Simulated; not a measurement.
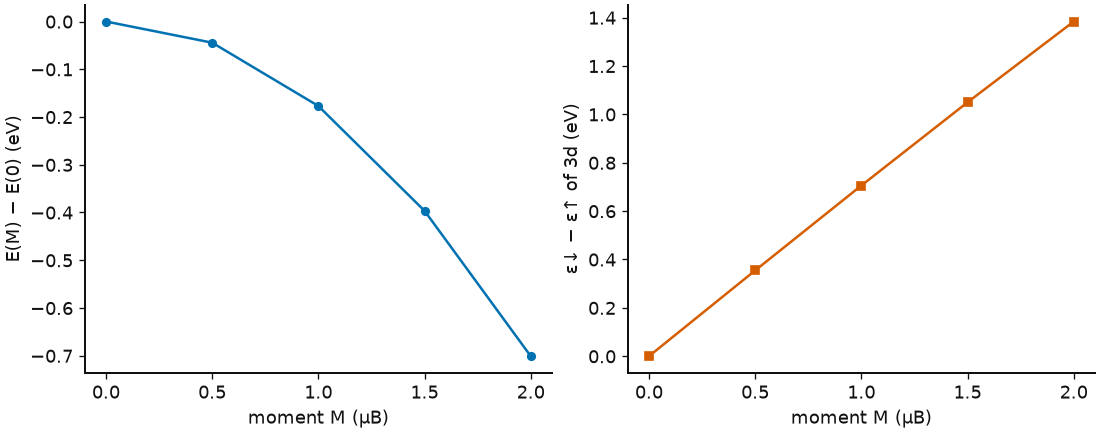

For Ti in [Ar] 3d2 4s2, the spin moment of the 3d shell is fixed at a series of values. Method: non-relativistic Kohn-Sham, BLYP, spin-polarised, spherical densities, point nucleus; computed with the in-house radial solver. The plot shows the energy and the exchange splitting.

### What is the spin-polarisation energy, and which exchange integral follows?

The energy falls with the moment, to −0.701 eV at M = 2 μB, the largest moment run, in line with Hund's first rule (at fractional spins the functional's fractional-spin error adds to the fall). A fit E = −I M²/4 gives an exchange integral I of about 0.70 eV, and the exchange splitting grows nearly in proportion to M, to 1.38 eV (0.69 eV per μB).

Timing: 5 timed runs behind this took 0.19 to 0.2 s of wall time each (median 0.2 s), on one thread (processor not recorded).
